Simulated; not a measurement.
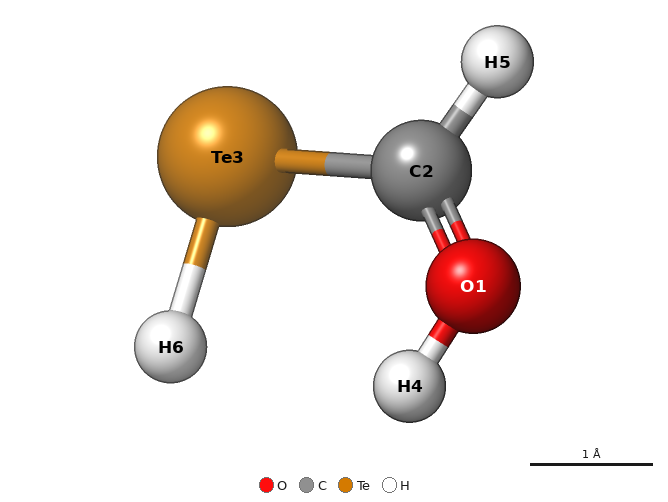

Charge +1, singlet. The computed structure is the end point of a PBE0-D4/def2-TZVP optimisation. No frequency run is at hand to confirm it as a minimum.

What are the angles C2–O1–H4, O1–C2–Te3, O1–C2–H5, Te3–C2–H5, C2–Te3–H6?

```
    angle  degrees
 C2–O1–H4    115.6
O1–C2–Te3    131.3
 O1–C2–H5    112.4
Te3–C2–H5    116.3
C2–Te3–H6     92.3
```

The PBE0-D4/def2-TZVP relaxation behind this (6 atoms in its input) took 19 s of wall time on 2 threads of Arm Neoverse V1. The host was shared, and the program was a development build.
